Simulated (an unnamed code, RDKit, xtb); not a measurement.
# C3H11GaOSi: which of the isomers drawn lies lowest?, part 2 of 3

Which of a sample of isomers of C3H11GaOSi is the most stable in the gas at 298.15 K, and what are its properties? The sample is small against all isomers, and the most stable one of this formula need not be in it.

xtb, the unnamed code and PySCF; isolated molecules. Earlier steps stand in the parts before.

### 5 Third filter: density-functional geometries

3 candidates are relaxed at PBE0-D3(BJ)/def2-SVP (chosen among the lowest in one piece, one conformer a pattern). The first, c803c:

Contents of input.yaml:

```yaml
crystal:
  periodic: [false, false, false]
  atoms:
    - {symbol: C, position_ang: [-0.330836, 2.426729, 0.202568]}
    - {symbol: C, position_ang: [0.948470, 1.606348, 0.095197]}
    - {symbol: C, position_ang: [0.470723, -1.348842, -0.840760]}
    - {symbol: Ga, position_ang: [-2.206641, 0.334801, 1.990560]}
    - {symbol: O, position_ang: [-0.626840, -0.282393, 1.607430]}
    - {symbol: Si, position_ang: [0.709858, -0.213426, 0.665807]}
    - {symbol: H, position_ang: [-0.683025, 2.447484, 1.246144]}
    - {symbol: H, position_ang: [-1.125513, 1.988269, -0.407784]}
    - {symbol: H, position_ang: [-0.174119, 3.455726, -0.118019]}
    - {symbol: H, position_ang: [1.723180, 2.085237, 0.695466]}
    - {symbol: H, position_ang: [1.298790, 1.632566, -0.937251]}
    - {symbol: H, position_ang: [1.795961, -0.643925, 1.554177]}
    - {symbol: H, position_ang: [-0.375196, -1.035759, -1.448888]}
    - {symbol: H, position_ang: [0.284643, -2.371387, -0.525166]}
    - {symbol: H, position_ang: [1.353540, -1.353566, -1.472164]}
    - {symbol: H, position_ang: [-2.550641, 0.295392, 3.497123]}
    - {symbol: H, position_ang: [-3.210264, 0.727582, 0.876695]}
basis:
  gaussian:
    orbitals: def2-SVP
hamiltonian:
  xc: pbe0
  dispersion: d3bj
scf:
  lower_state_search: "off"
relax:
  f_tol: 0.006
```

Run with:

```sh
$ dft run input.yaml --threads 4 --pin off --max-ram 7830MiB --events-out events.jsonl --progress --plain --runs-dir runs
```

What it wrote:

```text
Warning: RAYON_NUM_THREADS=4 ignored (pool sized by the plan → 4); use --threads N
The last accepted step is kept in runs//last_step.txt (removed where the run ends without a failure and the disk answers)
Functional definition: PBE0
  name "PBE0"
  parameter a = 0.25
  parameter kappa = 0.804
  parameter beta = 0.06672455060314922
  exchange = (1 - a)*pbe_x(kappa = kappa, mu = beta*pi^2/3) + a*exact_x
  correlation = pbe_c(beta = beta)
these checks for a lower state are left out or cut short: stability, starts, cluster_reference, orbital_swaps, neighbouring_geometries, increment
1745 factors; integrals over basis functions are off by at most 3.2e-4 eV
mean field evaluation 1: about -65552.8639 eV, gradient 7.7e1 eV
mean field evaluation 2: about -65531.8243 eV, gradient 1.3e2 eV
mean field evaluation 4: about -65565.4067 eV, gradient 5.5e0 eV
mean field evaluation 8: about -65565.4925 eV, gradient 9.7e-2 eV
mean field evaluation 16: about -65565.4926 eV, gradient 3.3e-6 eV
mean field -65565.49256540 eV, -2409.4874098915 hartree, gradient 3.5e-6 eV, S^2 0.000000; 0 other end points of the search recorded, 0 dependent functions left out
the calculation of the forces begins
reference -65565.49260267 eV, -2409.4874112612 hartree; 41, 41 occupied and 120, 120 virtual orbitals, 1745 factors
relax step   1: F+E_penalty+E_count = -65565.85807718 eV  Δ(F+E_penalty+E_count) = +0.000e0 eV  max|allowed force component| = 1.011e0 eV/Å  Δτ_max = 0.0000 Å  (15 SCF iters, accepted)
these checks for a lower state are left out or cut short: stability, starts, cluster_reference, orbital_swaps, neighbouring_geometries, increment
1745 factors; integrals over basis functions are off by at most 3.3e-4 eV
mean field -65565.62145725 eV, -2409.4921465794 hartree, gradient 1.6e-6 eV, S^2 0.000000; 0 other end points of the search recorded, 0 dependent functions left out
the calculation of the forces begins
reference -65565.62149460 eV, -2409.4921479522 hartree; 41, 41 occupied and 120, 120 virtual orbitals, 1745 factors
relax step   2: F+E_penalty+E_count = -65565.98091220 eV  Δ(F+E_penalty+E_count) = -1.228e-1 eV  max|allowed force component| = 4.017e-1 eV/Å  Δτ_max = 0.1434 Å  (19 SCF iters, accepted)
these checks for a lower state are left out or cut short: stability, starts, cluster_reference, orbital_swaps, neighbouring_geometries, increment
1745 factors; integrals over basis functions are off by at most 3.4e-4 eV
mean field evaluation 32: about -65565.6393 eV, gradient 2.4e-6 eV
mean field -65565.63928697 eV, -2409.4928018097 hartree, gradient 2.4e-6 eV, S^2 0.000000; 0 other end points of the search recorded, 0 dependent functions left out
the calculation of the forces begins
reference -65565.63932431 eV, -2409.4928031820 hartree; 41, 41 occupied and 120, 120 virtual orbitals, 1745 factors
relax step   3: F+E_penalty+E_count = -65565.99830313 eV  Δ(F+E_penalty+E_count) = -1.739e-2 eV  max|allowed force component| = 8.539e-2 eV/Å  Δτ_max = 0.0476 Å  (20 SCF iters, accepted)
[... from here on, the SCF cycles and remarks between the steps are left out ...]
relax step   4: F+E_penalty+E_count = -65566.00930037 eV  Δ(F+E_penalty+E_count) = -1.100e-2 eV  max|allowed force component| = 1.088e-1 eV/Å  Δτ_max = 0.1119 Å  (19 SCF iters, accepted)
relax step   5: F+E_penalty+E_count = -65566.02483520 eV  Δ(F+E_penalty+E_count) = -1.553e-2 eV  max|allowed force component| = 4.076e-1 eV/Å  Δτ_max = 0.1952 Å  (18 SCF iters, accepted)
relax step   6: F+E_penalty+E_count = -65566.03591838 eV  Δ(F+E_penalty+E_count) = -1.108e-2 eV  max|allowed force component| = 3.432e-1 eV/Å  Δτ_max = 0.1069 Å  (18 SCF iters, accepted)
relax step   7: F+E_penalty+E_count = -65566.04812635 eV  Δ(F+E_penalty+E_count) = -1.221e-2 eV  max|allowed force component| = 1.983e-1 eV/Å  Δτ_max = 0.1264 Å  (19 SCF iters, accepted)
relax step   8: F+E_penalty+E_count = -65566.05462103 eV  Δ(F+E_penalty+E_count) = -6.495e-3 eV  max|allowed force component| = 1.566e-1 eV/Å  Δτ_max = 0.1004 Å  (18 SCF iters, accepted)
relax step   9: F+E_penalty+E_count = -65566.05036547 eV  Δ(F+E_penalty+E_count) = +4.256e-3 eV  max|allowed force component| = 2.723e-1 eV/Å  Δτ_max = 0.1850 Å  (19 SCF iters, rejected (line search))
relax step  10: F+E_penalty+E_count = -65566.03568293 eV  Δ(F+E_penalty+E_count) = +1.894e-2 eV  max|allowed force component| = 4.016e-1 eV/Å  Δτ_max = 0.0924 Å  (19 SCF iters, rejected (line search))
relax step  11: F+E_penalty+E_count = -65566.05965716 eV  Δ(F+E_penalty+E_count) = -5.036e-3 eV  max|allowed force component| = 2.275e-2 eV/Å  Δτ_max = 0.0452 Å  (20 SCF iters, accepted)
relax step  12: F+E_penalty+E_count = -65566.06126040 eV  Δ(F+E_penalty+E_count) = -1.603e-3 eV  max|allowed force component| = 2.780e-2 eV/Å  Δτ_max = 0.0735 Å  (19 SCF iters, accepted)
relax step  13: F+E_penalty+E_count = -65566.06175638 eV  Δ(F+E_penalty+E_count) = -4.960e-4 eV  max|allowed force component| = 2.716e-2 eV/Å  Δτ_max = 0.0495 Å  (19 SCF iters, accepted)
relax step  14: F+E_penalty+E_count = -65566.06197801 eV  Δ(F+E_penalty+E_count) = -2.216e-4 eV  max|allowed force component| = 2.022e-2 eV/Å  Δτ_max = 0.0206 Å  (20 SCF iters, accepted)
relax step  15: F+E_penalty+E_count = -65566.06235946 eV  Δ(F+E_penalty+E_count) = -3.814e-4 eV  max|allowed force component| = 3.523e-2 eV/Å  Δτ_max = 0.0710 Å  (19 SCF iters, accepted)
relax step  16: F+E_penalty+E_count = -65566.06264009 eV  Δ(F+E_penalty+E_count) = -2.806e-4 eV  max|allowed force component| = 7.012e-2 eV/Å  Δτ_max = 0.0728 Å  (19 SCF iters, accepted)
relax step  17: F+E_penalty+E_count = -65566.06277180 eV  Δ(F+E_penalty+E_count) = -1.317e-4 eV  max|allowed force component| = 7.149e-2 eV/Å  Δτ_max = 0.0308 Å  (21 SCF iters, accepted)
relax step  18: F+E_penalty+E_count = -65566.06300380 eV  Δ(F+E_penalty+E_count) = -2.320e-4 eV  max|allowed force component| = 5.142e-2 eV/Å  Δτ_max = 0.0115 Å  (13 SCF iters, accepted)
relax step  19: F+E_penalty+E_count = -65566.06318587 eV  Δ(F+E_penalty+E_count) = -1.821e-4 eV  max|allowed force component| = 3.880e-2 eV/Å  Δτ_max = 0.0322 Å  (21 SCF iters, accepted)
relax step  20: F+E_penalty+E_count = -65566.06330372 eV  Δ(F+E_penalty+E_count) = -1.178e-4 eV  max|allowed force component| = 2.652e-2 eV/Å  Δτ_max = 0.0386 Å  (21 SCF iters, accepted)
relax step  21: F+E_penalty+E_count = -65566.06342188 eV  Δ(F+E_penalty+E_count) = -1.182e-4 eV  max|allowed force component| = 2.538e-2 eV/Å  Δτ_max = 0.0482 Å  (21 SCF iters, accepted)
relax step  22: F+E_penalty+E_count = -65566.06352860 eV  Δ(F+E_penalty+E_count) = -1.067e-4 eV  max|allowed force component| = 3.689e-2 eV/Å  Δτ_max = 0.0492 Å  (20 SCF iters, accepted)
relax step  23: F+E_penalty+E_count = -65566.06320316 eV  Δ(F+E_penalty+E_count) = +3.254e-4 eV  max|allowed force component| = 6.625e-2 eV/Å  Δτ_max = 0.1262 Å  (19 SCF iters, rejected (line search))
relax step  24: F+E_penalty+E_count = -65566.06367966 eV  Δ(F+E_penalty+E_count) = -1.511e-4 eV  max|allowed force component| = 2.813e-2 eV/Å  Δτ_max = 0.0630 Å  (20 SCF iters, accepted)
relax step  25: F+E_penalty+E_count = -65566.06377123 eV  Δ(F+E_penalty+E_count) = -9.157e-5 eV  max|allowed force component| = 4.418e-2 eV/Å  Δτ_max = 0.0926 Å  (20 SCF iters, accepted)
relax step  26: F+E_penalty+E_count = -65566.06385930 eV  Δ(F+E_penalty+E_count) = -8.807e-5 eV  max|allowed force component| = 3.370e-2 eV/Å  Δτ_max = 0.0062 Å  (14 SCF iters, accepted)
relax step  27: F+E_penalty+E_count = -65566.06406301 eV  Δ(F+E_penalty+E_count) = -2.037e-4 eV  max|allowed force component| = 1.677e-2 eV/Å  Δτ_max = 0.0470 Å  (20 SCF iters, accepted)
relax step  28: F+E_penalty+E_count = -65566.06419342 eV  Δ(F+E_penalty+E_count) = -1.304e-4 eV  max|allowed force component| = 2.915e-2 eV/Å  Δτ_max = 0.0669 Å  (20 SCF iters, accepted)
relax step  29: F+E_penalty+E_count = -65566.06392788 eV  Δ(F+E_penalty+E_count) = +2.655e-4 eV  max|allowed force component| = 7.924e-2 eV/Å  Δτ_max = 0.1360 Å  (18 SCF iters, rejected (line search))
relax step  30: F+E_penalty+E_count = -65566.06433036 eV  Δ(F+E_penalty+E_count) = -1.369e-4 eV  max|allowed force component| = 3.482e-2 eV/Å  Δτ_max = 0.0652 Å  (20 SCF iters, accepted)
relax step  31: F+E_penalty+E_count = -65566.06438008 eV  Δ(F+E_penalty+E_count) = -4.973e-5 eV  max|allowed force component| = 3.704e-2 eV/Å  Δτ_max = 0.0300 Å  (20 SCF iters, accepted)
relax step  32: F+E_penalty+E_count = -65566.06445925 eV  Δ(F+E_penalty+E_count) = -7.917e-5 eV  max|allowed force component| = 2.769e-2 eV/Å  Δτ_max = 0.0509 Å  (19 SCF iters, accepted)
relax step  33: F+E_penalty+E_count = -65566.06437650 eV  Δ(F+E_penalty+E_count) = +8.276e-5 eV  max|allowed force component| = 3.661e-2 eV/Å  Δτ_max = 0.1012 Å  (20 SCF iters, rejected (line search))
relax step  34: F+E_penalty+E_count = -65566.06454727 eV  Δ(F+E_penalty+E_count) = -8.802e-5 eV  max|allowed force component| = 1.882e-2 eV/Å  Δτ_max = 0.0494 Å  (20 SCF iters, accepted)
relax step  35: F+E_penalty+E_count = -65566.06459331 eV  Δ(F+E_penalty+E_count) = -4.604e-5 eV  max|allowed force component| = 1.336e-2 eV/Å  Δτ_max = 0.0421 Å  (20 SCF iters, accepted)
relax step  36: F+E_penalty+E_count = -65566.06464387 eV  Δ(F+E_penalty+E_count) = -5.056e-5 eV  max|allowed force component| = 1.961e-2 eV/Å  Δτ_max = 0.0512 Å  (19 SCF iters, accepted)
relax step  37: F+E_penalty+E_count = -65566.06469823 eV  Δ(F+E_penalty+E_count) = -5.436e-5 eV  max|allowed force component| = 2.441e-2 eV/Å  Δτ_max = 0.0423 Å  (20 SCF iters, accepted)
relax step  38: F+E_penalty+E_count = -65566.06477156 eV  Δ(F+E_penalty+E_count) = -7.333e-5 eV  max|allowed force component| = 2.684e-2 eV/Å  Δτ_max = 0.0499 Å  (19 SCF iters, accepted)
relax step  39: F+E_penalty+E_count = -65566.06428159 eV  Δ(F+E_penalty+E_count) = +4.900e-4 eV  max|allowed force component| = 6.526e-2 eV/Å  Δτ_max = 0.0750 Å  (20 SCF iters, rejected (line search))
relax step  40: F+E_penalty+E_count = -65566.06488237 eV  Δ(F+E_penalty+E_count) = -1.108e-4 eV  max|allowed force component| = 3.064e-2 eV/Å  Δτ_max = 0.0368 Å  (20 SCF iters, accepted)
relax step  41: F+E_penalty+E_count = -65566.06501979 eV  Δ(F+E_penalty+E_count) = -1.374e-4 eV  max|allowed force component| = 3.739e-2 eV/Å  Δτ_max = 0.0697 Å  (20 SCF iters, accepted)
relax step  42: F+E_penalty+E_count = -65566.06507132 eV  Δ(F+E_penalty+E_count) = -5.153e-5 eV  max|allowed force component| = 4.595e-2 eV/Å  Δτ_max = 0.0548 Å  (19 SCF iters, accepted)
relax step  43: F+E_penalty+E_count = -65566.06511197 eV  Δ(F+E_penalty+E_count) = -4.064e-5 eV  max|allowed force component| = 4.288e-2 eV/Å  Δτ_max = 0.0231 Å  (15 SCF iters, accepted)
relax step  44: F+E_penalty+E_count = -65566.06520124 eV  Δ(F+E_penalty+E_count) = -8.927e-5 eV  max|allowed force component| = 1.851e-2 eV/Å  Δτ_max = 0.0537 Å  (19 SCF iters, accepted)
relax step  45: F+E_penalty+E_count = -65566.06510151 eV  Δ(F+E_penalty+E_count) = +9.973e-5 eV  max|allowed force component| = 3.372e-2 eV/Å  Δτ_max = 0.0275 Å  (15 SCF iters, rejected (line search))
relax step  46: F+E_penalty+E_count = -65566.06523078 eV  Δ(F+E_penalty+E_count) = -2.954e-5 eV  max|allowed force component| = 4.849e-3 eV/Å  Δτ_max = 0.0133 Å  (15 SCF iters, accepted)
relax step  47: F+E_penalty+E_count = -65566.06524912 eV  Δ(F+E_penalty+E_count) = -1.834e-5 eV  max|allowed force component| = 3.577e-3 eV/Å  Δτ_max = 0.0376 Å  (20 SCF iters, accepted)
these checks for a lower state are left out or cut short: stability, starts, cluster_reference, orbital_swaps, neighbouring_geometries, increment
1745 factors; integrals over basis functions are off by at most 3.7e-4 eV
mean field -65565.71213036 eV, -2409.4954787548 hartree, gradient 1.5e-6 eV, S^2 0.000000; 0 other end points of the search recorded, 0 dependent functions left out
the calculation of the forces begins
reference -65565.71216809 eV, -2409.4954801413 hartree; 41, 41 occupied and 120, 120 virtual orbitals, 1745 factors
relax step  48: F+E_penalty+E_count = -65566.06525457 eV  Δ(F+E_penalty+E_count) = -5.448e-6 eV  max|allowed force component| = 3.226e-3 eV/Å  Δτ_max = 0.0268 Å  (15 SCF iters, accepted)
Total energy: -65566.06529230 eV, -2409.5084572166 hartree
Atom 0 at     0.034060     2.584079    -0.300819 Å, force    -0.002277     0.001210     0.000156 eV/Å
Atom 1 at     1.147222     1.708428     0.267087 Å, force     0.000751    -0.000414     0.000615 eV/Å
Atom 2 at    -0.032160    -0.969669    -0.743926 Å, force    -0.000037     0.000519    -0.001957 eV/Å
Atom 3 at    -2.227456    -0.414422     2.321032 Å, force    -0.003226    -0.002017     0.001241 eV/Å
Atom 4 at    -0.567608     0.093950     1.924764 Å, force     0.002881     0.001223    -0.001679 eV/Å
Atom 5 at     0.604435    -0.025480     0.749994 Å, force    -0.002116    -0.000793     0.000650 eV/Å
Atom 6 at    -0.792442     2.692733     0.419427 Å, force     0.000949    -0.000313    -0.000268 eV/Å
Atom 7 at    -0.390881     2.158137    -1.224199 Å, force     0.000152    -0.000014     0.000123 eV/Å
Atom 8 at     0.388744     3.597837    -0.545456 Å, force     0.000227     0.000038    -0.000207 eV/Å
Atom 9 at     1.584341     2.177894     1.165498 Å, force     0.000004    -0.000032    -0.000146 eV/Å
Atom 10 at     1.977953     1.613619    -0.455417 Å, force     0.000334     0.000064    -0.000427 eV/Å
Atom 11 at     1.777229    -0.760410     1.325530 Å, force     0.000456    -0.000391     0.000302 eV/Å
Atom 12 at    -0.897713    -0.464843    -1.201974 Å, force     0.000722    -0.000331     0.000819 eV/Å
Atom 13 at    -0.344523    -1.989788    -0.470694 Å, force     0.000163    -0.000325     0.000178 eV/Å
Atom 14 at     0.754060    -1.054206    -1.511428 Å, force    -0.000462     0.000239     0.001058 eV/Å
Atom 15 at    -2.752021     0.118486     3.689968 Å, force     0.000124    -0.000474    -0.001914 eV/Å
Atom 16 at    -2.961150    -1.315508     1.271748 Å, force     0.001353     0.001809     0.001455 eV/Å
Dipole moment:    -0.190642    -0.035076    -0.132905 e Å
Checks for a lower state left out: stability, starts, cluster_reference, orbital_swaps, neighbouring_geometries, increment
```

Run time: 2.8 min. Hardware: 4 threads of Arm Neoverse V1, shared host; peak memory 0.47 GiB.

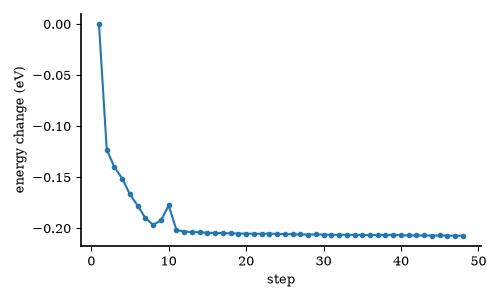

Energy along the run, all evaluated steps.

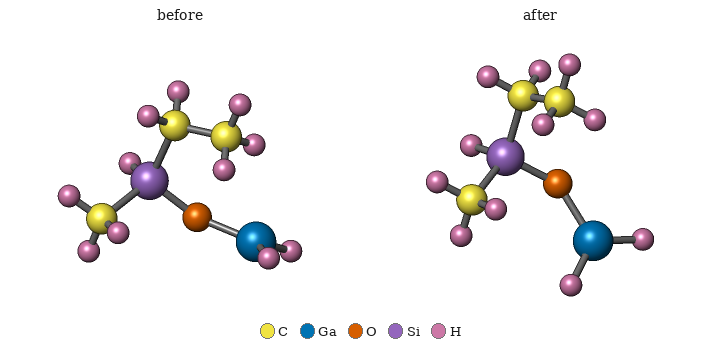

Before and after, at one scale.

After the run. Bond lengths: C1–C2 1.526 Å, Ga4–O5 1.781 Å, C2–Si6 1.880 Å, C3–Si6 1.878 Å, O5–Si6 1.664 Å, C1–H7 1.102 Å, C1–H8 1.102 Å, C1–H9 1.102 Å, C2–H10 1.104 Å, C2–H11 1.105 Å, Si6–H12 1.499 Å, C3–H13 1.102 Å, C3–H14 1.101 Å, C3–H15 1.102 Å, Ga4–H16 1.560 Å, Ga4–H17 1.566 Å. Some angles: C1–C2–Si6 114.5°, Ga4–O5–Si6 142.5°, C2–Si6–C3 110.9°, C2–Si6–O5 108.6°, C3–Si6–O5 111.0°, C1–C2–H10 110.3°, C1–C2–H11 110.8°, Si6–C2–H10 107.3°, Si6–C2–H11 107.8°, C2–C1–H7 111.1°.

### 6 After refinement

| label | spin | r2SCAN-D4/def2-SVP (kcal/mol) | PBE0-D3(BJ)/def2-SVP, relaxed (kcal/mol) | time |
| --- | --- | --- | --- | --- |
| c803c | singlet | 0.0 | 0.0 | 2.8 min |
| c273a | singlet | 3.4 | 3.0 | 3 min |
| c815a | singlet | 13.2 | 12.2 | 88 s |

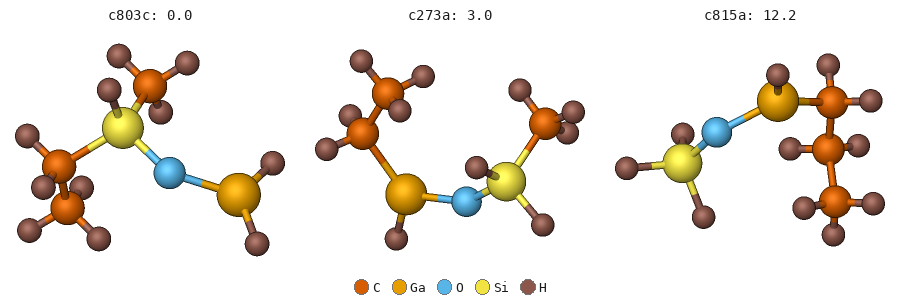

The relaxed structures, with energies at PBE0-D3(BJ)/def2-SVP in kcal/mol.

### 7 Vibrations and thermal terms

The lowest few in one piece go on as finalists. In this search the thermal terms come from GFN2-xTB at its own nearest minimum. The first, c803c:

Contents of start.xyz:

```xyz
17
c803c
C      0.034060     2.584079    -0.300819
C      1.147222     1.708428     0.267087
C     -0.032160    -0.969669    -0.743926
Ga    -2.227456    -0.414422     2.321032
O     -0.567608     0.093950     1.924764
Si     0.604435    -0.025480     0.749994
H     -0.792442     2.692733     0.419427
H     -0.390881     2.158137    -1.224199
H      0.388744     3.597837    -0.545456
H      1.584341     2.177894     1.165498
H      1.977953     1.613619    -0.455417
H      1.777229    -0.760410     1.325530
H     -0.897713    -0.464843    -1.201974
H     -0.344523    -1.989788    -0.470694
H      0.754060    -1.054206    -1.511428
H     -2.752021     0.118486     3.689968
H     -2.961150    -1.315508     1.271748
```

Run with:

```sh
$ xtb start.xyz --gfn 2 --ohess tight
```

What it wrote (excerpt; [...] marks lines left out):

```text
[...]
         ::                     SUMMARY                     ::
         :::::::::::::::::::::::::::::::::::::::::::::::::::::
         :: total energy             -19.089531603139 Eh    ::
         :: gradient norm              0.000248700545 Eh/a0 ::
         :: HOMO-LUMO gap              4.411292788377 eV    ::
         ::.................................................::
         :: SCC energy               -19.295340638449 Eh    ::
         :: -> isotropic ES            0.060528240566 Eh    ::
         :: -> anisotropic ES          0.005819380941 Eh    ::
         :: -> anisotropic XC          0.005330994983 Eh    ::
         :: -> dispersion             -0.011799510933 Eh    ::
         :: repulsion energy           0.205809035310 Eh    ::
         :: add. restraining           0.000000000000 Eh    ::
         :: total charge               0.000000000000 e     ::
         :::::::::::::::::::::::::::::::::::::::::::::::::::::
[...]
          | TOTAL ENERGY              -19.089531603142 Eh   |
          | TOTAL ENTHALPY            -18.952631675402 Eh   |
          | TOTAL FREE ENERGY         -19.001821068620 Eh   |
          | GRADIENT NORM               0.000248656904 Eh/α |
[...]
```

### 8 Thermal terms of the finalists

As xtb prints them, at 298.15 K, with its own treatment of low modes:

| label | SMILES | spin | lowest mode (cm⁻¹) | zero-point (kcal/mol) | G − E (kcal/mol) |
| --- | --- | --- | --- | --- | --- |
| c803c | CC[Si@H](C)[O][GaH2] | singlet | 41 | 78.3 | 55.0 |
| c273a | C[CH2][GaH][O][SiH2]C | singlet | 1 | 78.0 | 53.3 |
| c815a | CC[CH2][GaH][O][SiH3] | singlet | 27 | 77.3 | 53.9 |

### 9 Energies at the top level

Single points at CCSD(T)/def2-SVP + MP2/def2-TZVPP - MP2/def2-SVP on the refined geometries decide the order.

c803c, CCSD(T)/def2-SVP:

Contents of input.yaml:

```yaml
crystal:
  periodic: [false, false, false]
  atoms:
    - symbol: C
      position_ang: [0.034060, 2.584079, -0.300819]
    - symbol: C
      position_ang: [1.147222, 1.708428, 0.267087]
    - symbol: C
      position_ang: [-0.032160, -0.969669, -0.743926]
    - symbol: Ga
      position_ang: [-2.227456, -0.414422, 2.321032]
    - symbol: O
      position_ang: [-0.567608, 0.093950, 1.924764]
    - symbol: Si
      position_ang: [0.604435, -0.025480, 0.749994]
    - symbol: H
      position_ang: [-0.792442, 2.692733, 0.419427]
    - symbol: H
      position_ang: [-0.390881, 2.158137, -1.224199]
    - symbol: H
      position_ang: [0.388744, 3.597837, -0.545456]
    - symbol: H
      position_ang: [1.584341, 2.177894, 1.165498]
    - symbol: H
      position_ang: [1.977953, 1.613619, -0.455417]
    - symbol: H
      position_ang: [1.777229, -0.760410, 1.325530]
    - symbol: H
      position_ang: [-0.897713, -0.464843, -1.201974]
    - symbol: H
      position_ang: [-0.344523, -1.989788, -0.470694]
    - symbol: H
      position_ang: [0.754060, -1.054206, -1.511428]
    - symbol: H
      position_ang: [-2.752021, 0.118486, 3.689968]
    - symbol: H
      position_ang: [-2.961150, -1.315508, 1.271748]
basis:
  gaussian: {orbitals: def2-SVP}
total_charge: 0
correlation: {method: ccsd_t, frozen_orbitals: {Ga: 9, Si: 5, H: 0, O: 1, C: 1}}
```

Run with:

```sh
$ dft run input.yaml --threads 4 --pin off --max-ram 7830MiB --events-out events.jsonl --progress --plain --runs-dir runs
```

What it wrote (excerpt; [...] marks lines left out):

```text
Warning: RAYON_NUM_THREADS=4 ignored (pool sized by the plan → 4); use --threads N
Functional definition: HF
  name "HF"
[...]
1627 factors; integrals over basis functions are off by at most 1.3e-3 eV
[...]
mean field -65488.36549921 eV, -2406.6530424874 hartree, gradient 2.0e-6 eV, S^2 0.000000; 0 other end points of the search recorded, 0 dependent functions left out
18 core orbitals not correlated: weight in the atoms' cores, before any rotation towards them, 1.000 or more for the frozen orbitals, at most 0.000 for the correlated occupied ones
reference -65488.36549921 eV, -2406.6530424874 hartree; 23, 23 occupied and 120, 120 virtual orbitals, 1627 factors
second order -25.42541194 eV of doubles, -0.00000000 eV of singles
cycle   1  -26.09445573 eV  change   -6.7e-1 eV  update   1.3e-1
[...]
cycle   9  -27.06569010 eV  change   -3.5e-6 eV  update   3.3e-5
perturbative correction -0.78004981 eV, -0.0286663019 hartree
Total energy: -65516.21123912 eV, -2407.6763545548 hartree
```

Run time: 56 s. Hardware: 4 threads of Arm Neoverse V1, shared host; peak memory 1.6 GiB.

(Part 2 of 3 ends here.)
